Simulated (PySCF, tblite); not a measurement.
# C2H10BNO: geometry, infrared bands, NMR shifts and spin-spin couplings, part 2 of 2

tblite 0.8.0 and PySCF 2.14.0. Atoms count from 0.

### Step 5. Spin-spin couplings: B3LYP/pcJ-1

The job: settings as JSON, then the geometry in Å.

```
{"job": {"kind": "j", "xc": "B3LYP", "basis": "pcJ-1"}, "charge": 0, "multiplicity": 1}
C      1.201172    -0.808840     0.134131
N      0.104697     0.120701     0.366152
C      0.522122     1.509068     0.261962
B     -1.234464    -0.276571    -0.689162
O     -1.548768    -1.622604    -0.363019
H      1.982146    -0.717991     0.894342
H      1.627190    -0.607026    -0.846403
H      0.795639    -1.818411     0.129184
H     -0.276074    -0.051750     1.293357
H      1.343897     1.737268     0.947696
H     -0.322774     2.159051     0.477102
H      0.844631     1.699428    -0.760033
H     -0.758438    -0.173522    -1.771782
H     -2.051550     0.548785    -0.394227
H     -2.233840    -1.689598     0.298789
```

Level: B3LYP/pcJ-1 indirect spin-spin coupling, non-relativistic, gas phase.

Log:

```text
coarse grid: 11608 points
cycle   1  E = -236.9447362175  dE =  3.104e-01  |g| = 8.116e-01  |ddm| = 2.689e+00
cycle   2  E = -236.7231239512  dE =  2.216e-01  |g| = 1.360e+00  |ddm| = 2.508e+00
cycle   3  E = -237.0724775746  dE = -3.494e-01  |g| = 1.264e-01  |ddm| = 1.917e+00
cycle   4  E = -237.0753526053  dE = -2.875e-03  |g| = 5.330e-02  |ddm| = 1.376e-01
cycle   5  E = -237.0760313913  dE = -6.788e-04  |g| = 1.001e-02  |ddm| = 4.788e-02
cycle   6  E = -237.0760504361  dE = -1.904e-05  |g| = 4.670e-03  |ddm| = 1.047e-02
cycle   7  E = -237.0760546686  dE = -4.232e-06  |g| = 7.528e-04  |ddm| = 2.818e-03
final grid: 109544 points
cycle   8  E = -237.1214656672  dE = -1.276e-04  |g| = 6.116e-03  |ddm| = 2.109e-02
cycle   9  E = -237.1214631311  dE =  2.536e-06  |g| = 6.852e-03  |ddm| = 9.631e-03
cycle  10  E = -237.1214739590  dE = -1.083e-05  |g| = 6.203e-04  |ddm| = 5.230e-03
cycle  11  E = -237.1214739834  dE = -2.444e-08  |g| = 4.830e-04  |ddm| = 7.616e-04
cycle  12  E = -237.1214740224  dE = -3.898e-08  |g| = 5.748e-05  |ddm| = 3.736e-04
cycle  13  E = -237.1214740230  dE = -6.505e-10  |g| = 1.705e-05  |ddm| = 6.963e-05
converged SCF energy = -237.1214740230

Indirect spin-spin couplings (Hz)
  i      j    bonds     total        FC       PSO       DSO        SD
  0 C    1 N    1     -7.268    -6.380     0.025    -0.090    -0.824
  0 C    2 C    2     -0.559    -0.282    -0.250    -0.027         -
  0 C    3 B    2     -0.052     0.014    -0.059     0.013    -0.020
  0 C    4 O    3     -1.526    -1.577     0.060    -0.009         -
  0 C    5 H    1    137.783   136.320     0.730     0.733         -
  0 C    6 H    1    143.616   142.334     0.520     0.762         -
  0 C    7 H    1    148.174   147.055     0.356     0.762         -
  0 C    8 H    2     -2.393    -2.429     0.350    -0.314         -
  0 C    9 H    3      2.637     2.662     0.004    -0.029         -
  0 C   10 H    3     10.762    10.828     0.490    -0.556         -
  0 C   11 H    3      2.172     2.212     0.004    -0.044         -
  0 C   12 H    3      4.330     4.279    -0.016     0.066         -
  0 C   13 H    3      3.421     3.452     0.335    -0.366         -
  0 C   14 H    4     -0.158    -0.121     0.328    -0.365         -
  1 N    2 C    1     -6.966    -6.043    -0.006    -0.087    -0.830
  1 N    3 B    1      0.595     1.083     0.102    -0.117    -0.474
  1 N    4 O    2      1.690     1.862    -0.240     0.009     0.059
  1 N    5 H    2      0.750     0.818    -0.161     0.082     0.012
  1 N    6 H    2     -0.612    -0.454    -0.176     0.037    -0.019
  1 N    7 H    2     -0.644    -0.530    -0.136     0.026    -0.004
  1 N    8 H    1    -72.589   -69.996    -2.069    -0.434    -0.090
  1 N    9 H    2      0.787     0.876    -0.181     0.083     0.009
  1 N   10 H    2     -0.953    -0.838    -0.168     0.052     0.001
  1 N   11 H    2     -0.377    -0.206    -0.193     0.039    -0.017
  1 N   12 H    2     -4.138    -4.117     0.088    -0.078    -0.030
  1 N   13 H    2     -5.401    -5.437     0.121    -0.077    -0.008
  1 N   14 H    3      0.931     0.973    -0.108     0.070    -0.004
  2 C    3 B    2      1.938     1.969    -0.041     0.013    -0.003
  2 C    4 O    3     -0.158    -0.289     0.090     0.040         -
  2 C    5 H    3      1.937     1.962     0.058    -0.082         -
  2 C    6 H    3      3.225     3.240    -0.013    -0.002         -
  2 C    7 H    3     11.746    11.796     0.499    -0.548         -
  2 C    8 H    2     -2.488    -2.503     0.371    -0.355         -
  2 C    9 H    1    139.065   137.643     0.713     0.709         -
  2 C   10 H    1    142.510   141.233     0.581     0.695         -
  2 C   11 H    1    144.980   143.723     0.532     0.725         -
  2 C   12 H    3      0.902     0.887     0.009     0.005         -
  2 C   13 H    3      2.082     2.050    -0.032     0.064         -
  2 C   14 H    4     -0.184    -0.139     0.279    -0.324         -
  3 B    4 O    1     -2.445    -5.206     3.040    -0.098    -0.182
  3 B    5 H    3      3.002     3.023     0.510    -0.540     0.010
  3 B    6 H    3      1.089     1.113    -0.060     0.055    -0.019
  3 B    7 H    3      0.652     0.698    -0.165     0.125    -0.005
  3 B    8 H    2     -2.175    -2.212    -0.016     0.007     0.046
  3 B    9 H    3      4.968     4.965     0.491    -0.504     0.016
  3 B   10 H    3      1.057     1.073    -0.143     0.139    -0.011
  3 B   11 H    3      1.403     1.420    -0.139     0.131    -0.009
  3 B   12 H    1    125.853   125.650    -1.121     1.116     0.208
  3 B   13 H    1    116.274   116.057    -1.043     1.088     0.172
  3 B   14 H    2     -3.364    -2.566     0.118    -0.928     0.012
  4 O    5 H    4     -0.153    -0.178    -0.131     0.156         -
  4 O    6 H    4      0.229     0.238    -0.067     0.058         -
  4 O    8 H    3     -0.317    -0.222    -0.056    -0.039         -
  4 O    9 H    4     -0.720    -0.784    -0.116     0.180         -
  4 O   12 H    2    -14.523   -14.715     0.126     0.065         -
  4 O   13 H    2      0.417     0.095     0.181     0.140         -
  4 O   14 H    1    -78.266   -63.360   -14.594    -0.312         -
  5 H    6 H    2    -11.540   -11.592     2.594    -2.542         -
  5 H    7 H    2    -11.134   -11.183     2.641    -2.592         -
  5 H    8 H    3      3.649     3.792     0.355    -0.498         -
  5 H   10 H    4     -0.495    -0.373     1.636    -1.758         -
  5 H   13 H    4      1.995     2.071     1.522    -1.598         -
  6 H    7 H    2    -15.902   -15.944     2.359    -2.317         -
  6 H    8 H    3     15.122    15.195     3.547    -3.620         -
  6 H   11 H    4     -0.224    -0.261    -1.462     1.499         -
  6 H   13 H    4     -0.202    -0.115     1.114    -1.201         -
  6 H   14 H    5     -0.196    -0.053     1.840    -1.984         -
  7 H    8 H    3      2.328     2.432     0.346    -0.450         -
  7 H    9 H    4     -0.343    -0.235     1.692    -1.799         -
  7 H   10 H    4      2.836     2.909     1.932    -2.004         -
  7 H   13 H    4      0.316     0.440     1.192    -1.316         -
  8 H    9 H    3      2.702     2.876     0.626    -0.801         -
  8 H   10 H    3      3.183     3.301     0.291    -0.409         -
  8 H   11 H    3     15.728    15.807     3.552    -3.631         -
  8 H   12 H    3      3.350     3.463     2.246    -2.360         -
  8 H   13 H    3      1.111     1.144    -0.238     0.206         -
  9 H   10 H    2    -11.580   -11.604     2.714    -2.690         -
  9 H   11 H    2    -11.931   -11.966     2.619    -2.583         -
  9 H   12 H    4     -0.575    -0.504     1.344    -1.415         -
  9 H   13 H    4     -0.254    -0.194     1.306    -1.366         -
 10 H   11 H    2    -15.471   -15.482     2.522    -2.511         -
 10 H   12 H    4     -0.227    -0.160     0.369    -0.437         -
 10 H   13 H    4     -0.182    -0.268    -1.401     1.487         -
 11 H   12 H    4     -0.194    -0.256    -1.194     1.255         -
 11 H   13 H    4     -0.213    -0.157     0.162    -0.218         -
 12 H   13 H    2     -0.392    -0.423     1.191    -1.160         -
 12 H   14 H    3     11.521    11.785     3.335    -3.598         -
 13 H   14 H    3      5.838     6.132    -0.256    -0.038         -
```

It took 43 s on 1 thread of Arm Neoverse V2, shared host; peak memory 0.95 GiB.

A choice of the couplings up to four bonds, sorted by the number of bonds, with means over like pairs; isotopes 11B, 13C, 1H, 15N, 17O:

```csv
pair,bonds,J (Hz),Fermi contact (Hz)
C0–H5,1,142.7,141.4
B3–H12,1,121.1,120.9
O4–H14,1,-78.3,-63.4
N1–H8,1,-72.6,-70.0
C0–N1,1,-7.1,-6.2
B3–O4,1,-2.4,-5.2
H5–H6,2,-12.9,-13.0
O4–H12,2,-7.1,-7.3
N1–H12,2,-4.8,-4.8
B3–H14,2,-3.4,-2.6
C0–H8,2,-2.4,-2.5
B3–H8,2,-2.2,-2.2
N1–O4,2,1.7,1.9
H12–H14,3,8.7,9.0
H5–H8,3,7.1,7.2
C0–H9,3,5.4,5.4
C0–H12,3,2.7,2.7
H8–H12,3,2.2,2.3
B3–H5,3,2.0,2.0
```

The spin-dipole term was solved for some atoms only; pairs without it lack that part.

The response was solved for the nuclei of B, C, H, N alone, so couplings that need other nuclei can be missing.

Quadrupole couplings from the field gradients of the same density:

```csv
atom,isotope,eQq/h (MHz),η
O4,17O,-9.319,0.53
N1,14N,-3.358,0.11
B3,11B,2.489,0.64
```

Shifts (PBE0/pcSseg-1, scaled to CDCl3 for protons on carbon, raw for the others) and these couplings together give the proton spectrum at 500 MHz below. H–H couplings in it are scaled by factors fitted to measured ones, so they differ from the table. Couplings to quadrupolar nuclei are left out.

1H NMR δ 2.92 (br, 2H), 2.50 (s, 6H), 1.22 (br s, 1H), 0.74 (br s, 1H).

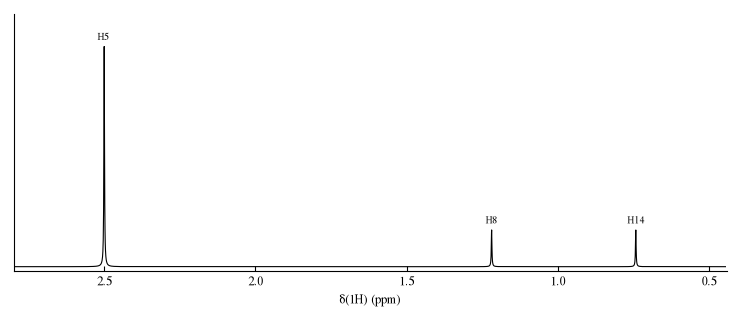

Simulated proton spectrum at 500 MHz, by exact diagonalisation of each spin system; lines 1.2 Hz wide, exchangeable protons uncoupled, protons on B, Al or Ga left out.

### Step 6. Outcome

This closing draws on all 2 parts.

```
                                                               quantity                       value
                              strongest single infrared mode (GFN2-xTB)       2371 cm⁻¹, 305 km/mol
                                           zero-point energy (GFN2-xTB)               80.8 kcal/mol
13C shifts against TMS (PBE0/pcSseg-1, means over atoms taken as alike)                    37.8 ppm
 1H shifts against TMS (PBE0/pcSseg-1, means over atoms taken as alike)  2.92, 2.54, 1.22, 0.74 ppm
                                 15N shifts against NH3 (PBE0/pcSseg-1)                    68.8 ppm
                            11B shifts against BF3·OEt2 (PBE0/pcSseg-1)                     0.3 ppm
                                 17O shifts against H2O (PBE0/pcSseg-1)                    48.2 ppm
                            largest coupling of the table (B3LYP/pcJ-1)     1J(C,H) C0–H5, 142.7 Hz
```

What this shows: The optimisation took 123 steps and gained 1.110 eV; among the close pairs (by a distance rule), N1–B3 changed most, from 1.518 to 1.751 Å. All 39 modes are real, so the xTB geometry is a minimum. The strongest single mode, at 2371 cm⁻¹, moves mainly H13. Unscaled tight-binding wavenumbers are off by several per cent, some by more. Its intensities can rank the bands wrongly. At PBE0/pcSseg-1: The largest span, 68 ppm, is at O4, where the paramagnetic term is -98 ppm. In the run at B3LYP/pcJ-1, the largest coupling of the table is C0–H5 (mean over like pairs), 142.7 Hz, of which the Fermi-contact term gives 141.4 Hz. Couplings across rotatable bonds belong to this one conformer; where others are populated, the observed values are averages, and the simulated multiplets take (2 J gauche + J anti)/3 across rotating chain bonds.
